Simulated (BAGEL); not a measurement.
# C2H6OSi (SMILES C=C[SiH2]O) at HF/6-31G(d) (density fitting with qzvpp-jkfit, spherical functions)

What is the energy change on altering one bond length of C2H6OSi at HF/6-31G* (density fitting with qzvpp-jkfit, spherical functions)? 

The results are computed with BAGEL 1.2.2.

## (1) The system as given

C2H6OSi: 10 atoms, total charge 0, spin state singlet. SMILES: `C=C[SiH2]O`. The coordinates come from a PBE0-D4/def2-TZVP relaxation. This is one conformer, not always the lowest.

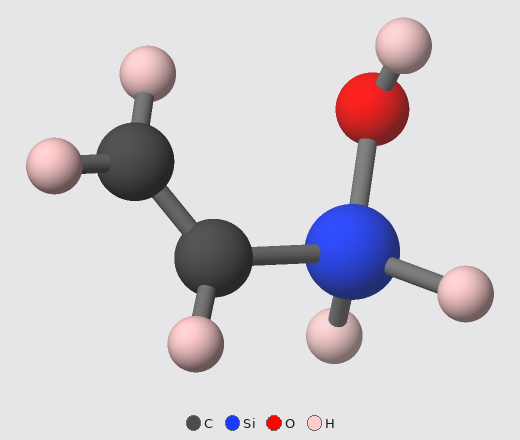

The structure, seen from a chosen angle (carbon dark grey, silicon blue, oxygen red, hydrogen pink).

## (2) A single-point energy at HF/6-31G(d) (density fitting with qzvpp-jkfit, spherical functions)

calc.json reads:

```json
{ "bagel": [

{
  "title": "molecule",
  "basis": "6-31gs.json",
  "df_basis": "qzvpp-jkfit",
  "angstrom": "true",
  "geometry": [
    { "atom": "C", "xyz": [       0.469400,       1.339200,      -0.818800 ] },
    { "atom": "C", "xyz": [       0.221400,       0.866200,       0.399700 ] },
    { "atom": "Si", "xyz": [      -0.462400,      -0.834200,       0.700700 ] },
    { "atom": "O", "xyz": [      -0.544600,      -1.704600,      -0.697700 ] },
    { "atom": "H", "xyz": [       0.269300,       0.747200,      -1.707800 ] },
    { "atom": "H", "xyz": [       0.873500,       2.333700,      -0.985800 ] },
    { "atom": "H", "xyz": [       0.435100,       1.506700,       1.255300 ] },
    { "atom": "H", "xyz": [       0.393300,      -1.520900,       1.710800 ] },
    { "atom": "H", "xyz": [      -1.852500,      -0.765700,       1.214600 ] },
    { "atom": "H", "xyz": [       0.280700,      -2.019000,      -1.068100 ] }
  ]
},

{
  "title": "hf",
  "charge": 0
},

{
  "title": "print",
  "file": "orbitals.molden",
  "orbitals": "true"
}

]}
```

The basis set 6-31G* is read from a file made from the Basis Set Exchange's data (not shown).

The run is started by

```console
$ BAGEL_NUM_THREADS=1 BAGEL calc.json > calc.out
```

Standard output:

```text
* using 1 threads per process

  ===============================================================
  ===============================================================

  *** Geometry ***

  { "atom" : "C", "xyz" : [      0.887037,      2.530721,     -1.547308 ] },
  { "atom" : "C", "xyz" : [      0.418385,      1.636881,      0.755324 ] },
  { "atom" : "Si", "xyz" : [     -0.873809,     -1.576410,      1.324131 ] },
  { "atom" : "O", "xyz" : [     -1.029145,     -3.221227,     -1.318462 ] },
  { "atom" : "H", "xyz" : [      0.508903,      1.412003,     -3.227274 ] },
  { "atom" : "H", "xyz" : [      1.650676,      4.410054,     -1.862892 ] },
  { "atom" : "H", "xyz" : [      0.822220,      2.847250,      2.372173 ] },
  { "atom" : "H", "xyz" : [      0.743229,     -2.874084,      3.232943 ] },
  { "atom" : "H", "xyz" : [     -3.500718,     -1.446963,      2.295261 ] },
  { "atom" : "H", "xyz" : [      0.530446,     -3.815357,     -2.018416 ] },

  Number of auxiliary basis functions:      463

  Since a DF basis is specified, we compute 2- and 3-index integrals:
    o Being stored without compression. Storage requirement is 0.019 GB

  Number of basis functions:       72
  Number of electrons      :       40

    * METHOD: MOLECULE                             0.22

  *** RHF ***

  === Nuclear Repulsion ===
   160.2878263698

      * DIIS with orbital gradients will be used.

  === RHF iteration (6-31gs.json) ===
      0       -442.82021509          0.02227024           0.06
      1       -442.95723111          0.01264779           0.05
      2       -443.01616139          0.00196582           0.05
      3       -443.01787582          0.00051073           0.05
      4       -443.01798352          0.00006930           0.05
      5       -443.01798725          0.00002657           0.05
      6       -443.01798760          0.00001082           0.05
      7       -443.01798770          0.00000320           0.05
      8       -443.01798771          0.00000090           0.05
      9       -443.01798771          0.00000041           0.05
     10       -443.01798771          0.00000013           0.05
     11       -443.01798771          0.00000004           0.05
     12       -443.01798771          0.00000001           0.05
     13       -443.01798771          0.00000001           0.05
    * SCF iteration converged.

    * Permanent dipole moment:
           (   -0.711073,    -0.224832,     0.103687) a.u.

    * METHOD: HF                                   0.90

    * METHOD: PRINT                                0.01

  ===============================================================
```

It took 1.3 s on 1 thread of Arm Neoverse V1, shared host; peak memory 0.099 GiB.

## (3) The distorted shape, same level

input.json reads:

```json
{ "bagel" : [

{
  "title" : "molecule",
  "basis" : "6-31gs.json",
  "df_basis" : "qzvpp-jkfit",
  "angstrom" : "true",
  "geometry" : [
    { "atom" : "C", "xyz" : [       0.886410,       1.318651,      -0.972963 ] },
    { "atom" : "C", "xyz" : [       0.638410,       0.845651,       0.245537 ] },
    { "atom" : "Si", "xyz" : [      -0.045390,      -0.854749,       0.546537 ] },
    { "atom" : "O", "xyz" : [      -0.127590,      -1.725149,      -0.851863 ] },
    { "atom" : "H", "xyz" : [       0.686310,       0.726651,      -1.861963 ] },
    { "atom" : "H", "xyz" : [       1.290510,       2.313151,      -1.139963 ] },
    { "atom" : "H", "xyz" : [       0.852110,       1.486151,       1.101137 ] },
    { "atom" : "H", "xyz" : [       0.810310,      -1.541449,       1.556637 ] },
    { "atom" : "H", "xyz" : [      -1.852500,      -0.765700,       1.214600 ] },
    { "atom" : "H", "xyz" : [       0.697710,      -2.039549,      -1.222263 ] }
  ]
},

{
  "title" : "hf"
},

{
  "title" : "print",
  "file" : "orbitals.molden",
  "orbitals" : "true"
}

]}
```

The basis set 6-31G* is read from a file made from the Basis Set Exchange's data (not shown).

The run is started by

```console
$ BAGEL_NUM_THREADS=1 BAGEL input.json > input.out
```

Standard output:

```text
* using 1 threads per process

  ===============================================================
  ===============================================================

  *** Geometry ***

  { "atom" : "C", "xyz" : [      1.675072,      2.491889,     -1.838634 ] },
  { "atom" : "C", "xyz" : [      1.206420,      1.598049,      0.463998 ] },
  { "atom" : "Si", "xyz" : [     -0.085775,     -1.615242,      1.032805 ] },
  { "atom" : "O", "xyz" : [     -0.241110,     -3.260059,     -1.609788 ] },
  { "atom" : "H", "xyz" : [      1.296938,      1.373171,     -3.518600 ] },
  { "atom" : "H", "xyz" : [      2.438710,      4.371222,     -2.154218 ] },
  { "atom" : "H", "xyz" : [      1.610255,      2.808418,      2.080847 ] },
  { "atom" : "H", "xyz" : [      1.531264,     -2.912916,      2.941618 ] },
  { "atom" : "H", "xyz" : [     -3.500718,     -1.446963,      2.295261 ] },
  { "atom" : "H", "xyz" : [      1.318481,     -3.854189,     -2.309742 ] },

  Number of auxiliary basis functions:      463

  Since a DF basis is specified, we compute 2- and 3-index integrals:
    o Being stored without compression. Storage requirement is 0.019 GB

  Number of basis functions:       72
  Number of electrons      :       40

    * METHOD: MOLECULE                             0.22

  *** RHF ***

  === Nuclear Repulsion ===
   158.6427541462

      * DIIS with orbital gradients will be used.

  === RHF iteration (6-31gs.json) ===
      0       -442.77731735          0.02217146           0.05
      1       -442.91303552          0.01272276           0.05
      2       -442.97267551          0.00194645           0.05
      3       -442.97439605          0.00051405           0.05
      4       -442.97450679          0.00007079           0.05
      5       -442.97451077          0.00002776           0.05
      6       -442.97451118          0.00001141           0.05
      7       -442.97451131          0.00000375           0.05
      8       -442.97451132          0.00000101           0.05
      9       -442.97451132          0.00000047           0.05
     10       -442.97451132          0.00000015           0.05
     11       -442.97451132          0.00000005           0.05
     12       -442.97451132          0.00000002           0.05
     13       -442.97451132          0.00000001           0.05
    * SCF iteration converged.

    * Permanent dipole moment:
           (   -1.095302,    -0.246213,     0.280399) a.u.

    * METHOD: HF                                   0.89

    * METHOD: PRINT                                0.01

  ===============================================================
```

Run time: 1.3 s. Hardware: 1 thread of Arm Neoverse V1, shared host; peak memory 0.099 GiB.

## (4) Results

Level: HF/6-31G* (density fitting with qzvpp-jkfit, spherical functions).

| quantity | value |
| --- | --- |
| first shape: total energy | -443.01799 Eh |
| first shape: dipole moment | 1.91 D |
| first shape: HOMO energy | -10.24 eV |
| first shape: LUMO energy | 3.87 eV |
| first shape: HOMO–LUMO gap | 14.12 eV |
| distorted shape: total energy | -442.97451 Eh |
| distorted shape: dipole moment | 2.94 D |
| distorted shape: HOMO energy | -10.15 eV |
| distorted shape: LUMO energy | 3.37 eV |
| distorted shape: HOMO–LUMO gap | 13.52 eV |
| energy change with the Si3–H9 bond stretched from 1.484 to 1.929 Å | 1.183 eV |

With the Si3–H9 bond stretched from 1.484 to 1.929 Å the energy rises by 1.18 eV (114 kJ/mol). The first shape isn't relaxed at this level, so the change isn't measured from a minimum.
